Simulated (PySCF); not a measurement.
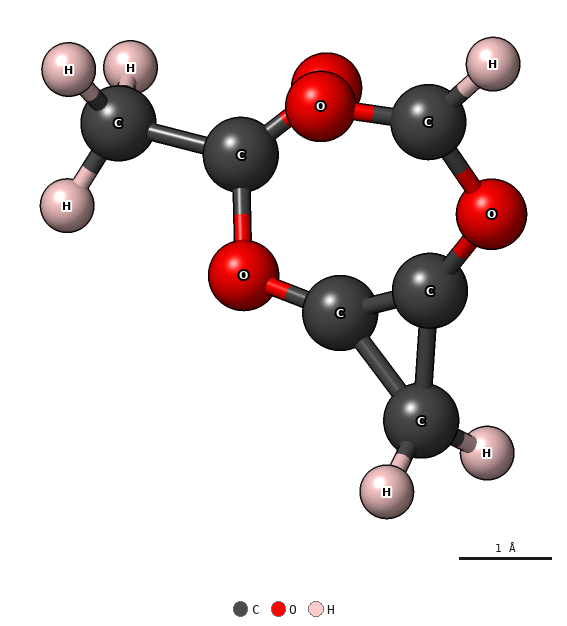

*The structure (ball-and-stick view, seen at a tilt).*

## NMR shielding calculation, with input and output: C6H6O4

System: C6H6O4, SMILES CC(=O)OC1=C(OC=O)C1.
Method: GIAO WP04/pcSseg-1 NMR shielding, non-relativistic, IEF-PCM dimethylsulfoxide (PySCF 2.14.0).

The geometry comes from this level: GFN2-xTB. It belongs to a series of runs on one base structure; here: solvent dimethylsulfoxide; WP04/pcSseg-1; grid level 1; aux def2-qzvpp-jkfit. Figures and captions count atoms from 1; the log counts them from 0 in places.

## What the program printed
```
final grid: 66632 points
cycle   1  E = -543.8512237642  dE =  2.148e+00  |g| = 1.664e+00  |ddm| = 3.870e+00
cycle   2  E = -542.5323828501  dE =  1.319e+00  |g| = 3.044e+00  |ddm| = 2.736e+00
cycle   3  E = -544.2586387985  dE = -1.726e+00  |g| = 5.646e-01  |ddm| = 2.130e+00
cycle   4  E = -544.3135890341  dE = -5.495e-02  |g| = 2.198e-01  |ddm| = 4.593e-01
cycle   5  E = -544.3208083014  dE = -7.219e-03  |g| = 6.139e-02  |ddm| = 1.384e-01
cycle   6  E = -544.3215961975  dE = -7.879e-04  |g| = 1.155e-02  |ddm| = 4.493e-02
cycle   7  E = -544.3216216082  dE = -2.541e-05  |g| = 4.524e-03  |ddm| = 1.042e-02
cycle   8  E = -544.3216253889  dE = -3.781e-06  |g| = 1.688e-03  |ddm| = 3.817e-03
cycle   9  E = -544.3216258229  dE = -4.340e-07  |g| = 6.383e-04  |ddm| = 1.160e-03
cycle  10  E = -544.3216258907  dE = -6.780e-08  |g| = 2.103e-04  |ddm| = 4.967e-04
cycle  11  E = -544.3216258977  dE = -7.040e-09  |g| = 9.917e-05  |ddm| = 2.025e-04
cycle  12  E = -544.3216258995  dE = -1.774e-09  |g| = 3.428e-05  |ddm| = 8.485e-05
cycle  13  E = -544.3216258997  dE = -2.162e-10  |g| = 1.661e-05  |ddm| = 3.148e-05
converged SCF energy = -544.3216258997

GIAO shielding tensors (ppm)
atom      isotropic    diamagn.    paramagn.     s11        s22        s33       span
  0 C      150.339     250.619    -100.280    133.213    138.119    179.686     46.473
  1 C       -5.108     253.691    -258.799   -114.830     47.796     51.710    166.540
  2 O      -98.024     410.180    -508.204   -366.905   -214.933    287.765    654.670
  3 O       81.963     406.485    -324.522    -85.173    123.072    207.991    293.164
  4 C       62.060     257.363    -195.302    -43.281    101.826    127.636    170.917
  5 C       64.320     264.210    -199.890    -40.968    100.649    133.278    174.246
  6 O       90.024     401.094    -311.070    -87.837    138.868    219.042    306.880
  7 C        8.637     246.029    -237.392    -96.455     59.128     63.238    159.693
  8 O      -96.808     409.261    -506.068   -373.012   -212.836    295.425    668.437
  9 C      143.376     258.875    -115.499    109.717    134.029    186.382     76.665
 10 H       29.544      26.375       3.168     26.046     27.716     34.868      8.823
 11 H       29.250      28.749       0.501     26.267     27.608     33.876      7.609
 12 H       29.526      29.320       0.206     25.338     29.310     33.928      8.590
 13 H       23.851      25.952      -2.102     19.766     23.611     28.174      8.408
 14 H       29.309      31.651      -2.342     24.736     27.280     35.912     11.176
 15 H       29.293      31.653      -2.360     24.754     27.235     35.890     11.137
```

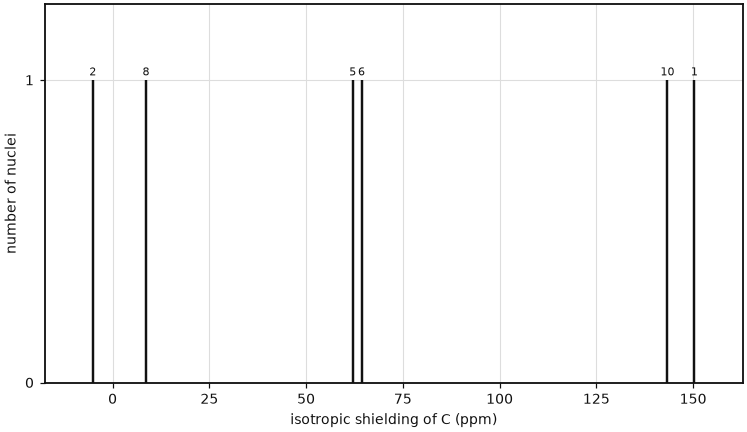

*Isotropic shieldings of the carbon nuclei in this fixed geometry, labelled by atom number; shielding grows to the right, so chemical shift grows to the left.*

The least shielded is C2 (−5.1 ppm), the most shielded C1 (150.3 ppm).

This output came from the following input.

## Input file
```
{"job": {"kind": "nmr", "xc": "WP04", "basis": "pcSseg-1", "solvent": "dimethylsulfoxide", "pop": true, "grid": 1, "scf": {"aux": "def2-qzvpp-jkfit"}}, "charge": 0, "multiplicity": 1}
C     -2.814495     0.697268    -0.033251
C     -1.415069     0.352030    -0.438549
O     -0.750711     0.899521    -1.268183
O     -0.968142    -0.728950     0.275702
C      0.331036    -1.036532     0.170385
C      1.562459    -0.694736    -0.066551
O      2.495145     0.245908    -0.321970
C      2.246581     1.490825     0.109793
O      1.334502     1.833169     0.795427
C      1.338975    -2.156006     0.223072
H     -3.409143     0.912837    -0.917094
H     -2.776150     1.598553     0.576852
H     -3.256071    -0.109623     0.542802
H      3.051527     2.144792    -0.258360
H      1.618073    -2.567651     1.187227
H      1.403883    -2.872462    -0.588712
```

The first line tells a small driver script what to run in PySCF; the rest is the geometry in Å.

Command:
```bash
OMP_NUM_THREADS=1 python <driver script> task.json out
```

## Summary

```tsv
quantity	value
outcome	converged
total energy	−544.321626 hartree
HOMO	−8.11 eV
LUMO	−3.09 eV
dipole moment	1.46 D
isotropic shielding, C	−5.1 to 150.3 ppm
isotropic shielding, O	−98.0 to 90.0 ppm
isotropic shielding, H	23.9 to 29.5 ppm
hardware	1 CPU thread, shared host
wall time	17 s
peak memory	1 GiB
```

## Notes

Settings chosen away from the usual ones: solvent dimethylsulfoxide; WP04/pcSseg-1; grid level 1; aux def2-qzvpp-jkfit.

Hardware used: one thread of Intel Xeon 6975P-C. The machine was shared with other jobs.
